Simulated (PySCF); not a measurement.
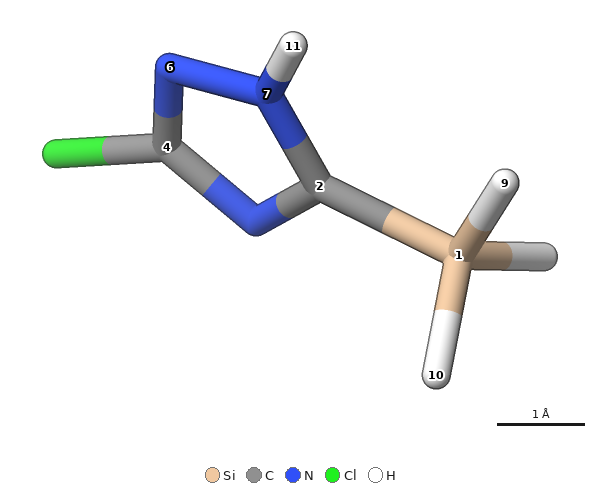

*The structure (stick view, seen at a tilt; atoms are numbered from 1 in the order of the input).*

Excited-state calculation of C$_{2}$H$_{4}$ClN$_{3}$Si

System: C$_{2}$H$_{4}$ClN$_{3}$Si.
Method: TDDFT B3LYP/def2-SVPD, vertical, gas phase, core orbitals frozen in the response (PySCF 2.14.0).

The geometry comes from this level: PBE0-D3(BJ)/def2-SVP.

### The input
```
{"job": {"kind": "uv", "xc": "B3LYP", "basis": "def2-SVPD", "ip": true}, "charge": 0, "multiplicity": 1}
Si    -1.865145     0.430358    -0.261186
C     -0.035207     0.031456    -0.083157
N      0.881454     0.196637    -1.028568
C      2.017129    -0.210941    -0.431595
Cl     3.528439    -0.204151    -1.216563
N      1.886897    -0.619454     0.817768
N      0.580366    -0.459335     1.018421
H     -2.431485    -0.327296    -1.409694
H     -2.527387     0.009168     1.010669
H     -2.042378     1.895011    -0.460670
H      0.174563    -0.701656     1.915262
```

The first line tells a small driver script what to run in PySCF; the rest is the geometry in Å.

Hardware: 1 CPU thread, shared host.

Command:
```bash
OMP_NUM_THREADS=1 python <driver script> task.json out
```

### What the program printed
```
coarse grid: 11088 points
cycle   1  E = -992.0190573770  dE =  1.180e+00  |g| = 4.539e-01  |ddm| = 5.191e+00
cycle   2  E = -991.9415316947  dE =  7.753e-02  |g| = 7.637e-01  |ddm| = 2.198e+00
cycle   3  E = -992.0682029301  dE = -1.267e-01  |g| = 9.573e-02  |ddm| = 1.316e+00
cycle   4  E = -992.0692316716  dE = -1.029e-03  |g| = 6.521e-02  |ddm| = 2.238e-01
cycle   5  E = -992.0701865976  dE = -9.549e-04  |g| = 1.431e-02  |ddm| = 1.017e-01
cycle   6  E = -992.0702277558  dE = -4.116e-05  |g| = 6.213e-03  |ddm| = 2.603e-02
cycle   7  E = -992.0702364009  dE = -8.645e-06  |g| = 1.799e-03  |ddm| = 1.198e-02
final grid: 100552 points
cycle   8  E = -992.1859188564  dE = -2.087e-05  |g| = 4.878e-03  |ddm| = 7.613e-02
cycle   9  E = -992.1859094604  dE =  9.396e-06  |g| = 7.896e-03  |ddm| = 1.927e-02
cycle  10  E = -992.1859245830  dE = -1.512e-05  |g| = 1.097e-03  |ddm| = 1.253e-02
cycle  11  E = -992.1859248430  dE = -2.600e-07  |g| = 2.862e-04  |ddm| = 2.099e-03
cycle  12  E = -992.1859248607  dE = -1.775e-08  |g| = 1.321e-04  |ddm| = 5.499e-04
cycle  13  E = -992.1859248642  dE = -3.422e-09  |g| = 4.554e-05  |ddm| = 2.109e-04
cycle  14  E = -992.1859248646  dE = -4.629e-10  |g| = 1.628e-05  |ddm| = 9.134e-05
```

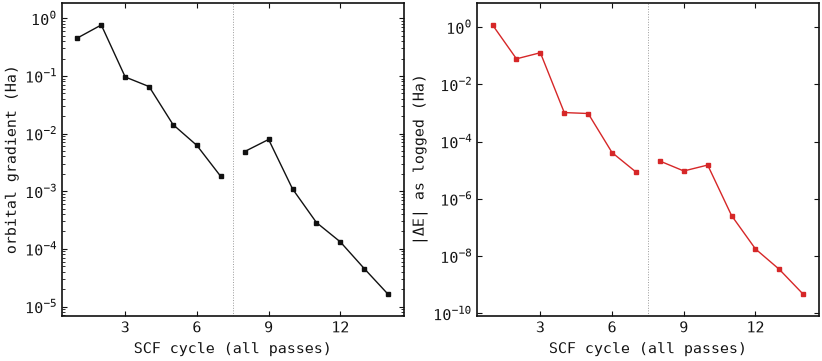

*Convergence of the self-consistent field: orbital gradient and size of the energy change against the SCF cycle. The dotted line marks the change from a coarse to the final integration grid.*

The first 7 cycles use a coarse grid, the final grid takes over at cycle 8, and the field converges after 14 cycles in all.

```
converged SCF energy = -992.1859248646

Static polarisability (au): isotropic 85.546, principal 59.521 79.815 117.301

Singlet excitations
state   eV       nm        f      main configurations
  1   5.9010    210.1   0.09141   H->L 0.89
  2   5.9170    209.5   0.00602   H-1->L 0.96
  3   6.3708    194.6   0.00043   H->L+1 0.97
  4   6.9301    178.9   0.00154   H-3->L 0.84, H-4->L 0.12
  5   6.9683    177.9   0.03765   H-2->L 0.52, H->L+2 0.37
  6   7.0153    176.7   0.00394   H->L+4 0.38, H->L+3 0.34, H->L+5 0.17
  7   7.0917    174.8   0.00322   H-4->L 0.59, H-3->L 0.13, H-1->L+2 0.09
  8   7.1402    173.6   0.02748   H->L+3 0.49, H->L+4 0.27, H-4->L 0.14
  9   7.1869    172.5   0.00832   H-1->L+2 0.77, H-4->L 0.10
 10   7.2019    172.2   0.32932   H->L+2 0.41, H-2->L 0.24, H-1->L+1 0.14

Triplet excitations (Tamm-Dancoff, eV): 4.4094 5.4525 5.5406 5.8100
Vertical ionisation energy (delta-SCF) = 9.6596 eV
```

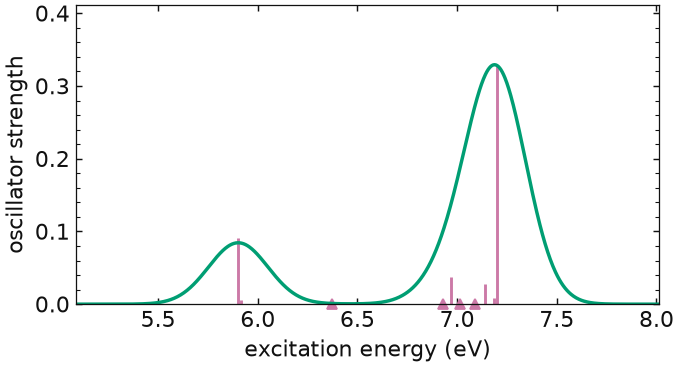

*Computed excitations as sticks (degenerate states added up, dark ones marked on the axis), with a Gaussian envelope of 0.35 eV full width at half maximum, scaled to the tallest.*

Of the 10 states the lowest lies at 5.90 eV (f = 0.091); the strongest line is at 7.20 eV, or 172 nm (f = 0.329).

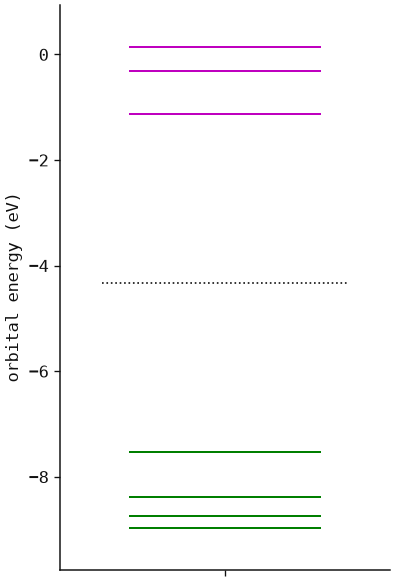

*Orbital energies near the frontier; the dotted line parts filled from empty levels, and levels within 0.02 eV of each other stand side by side.*

Highest filled −7.52 eV, lowest empty −1.13 eV, 6.39 eV apart.

### Summary

| quantity | value |
| --- | --- |
| outcome | converged |
| total energy | −992.185925 hartree |
| HOMO | −7.52 eV |
| LUMO | −1.13 eV |
| dipole moment | 3.97 D |
| mean polarisability | 85.55 a.u. |
| vertical ionisation energy | 9.66 eV |
| lowest singlet excitation | 5.90 eV |
| wall time | 2 min |
| peak memory | 0.83 GiB |

Hardware: one thread of Arm Neoverse V1. The machine was shared with other jobs.
